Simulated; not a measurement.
# LuSb: crystal structure

LuSb (space group F4̄3m, No. 216), a = 6.745 Å. This is the relaxed structure, by PBEsol.

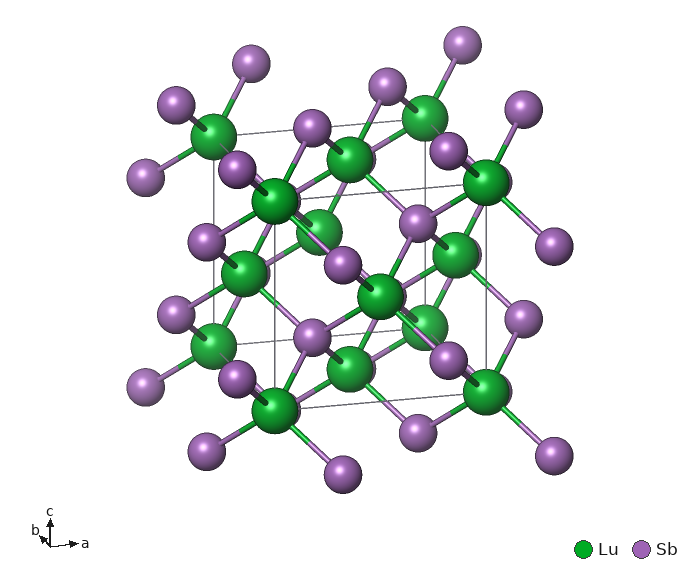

The frame is the conventional cell. Atoms beyond the cell are drawn where they complete the neighbours of those inside.

Around each Lu lie four Sb, at the corners of a regular tetrahedron, 2.92 Å away. The LuSb₄ tetrahedra share corners with one another. Each Sb is bound to four Lu. Taken together, the bonds run through the whole crystal in three dimensions.

With 4 formula units in a cell of 306.9 Å³ the density is 6.42 g/cm³. The structure was constructed for the calculation and doesn't come from an experiment.

Cost of the run (cell relaxation, PBEsol, LuSb, 2 atoms, k-mesh 8×8×8, cutoff 420 eV): 8.7 s of wall time on 2 threads of Arm Neoverse V2, shared host.
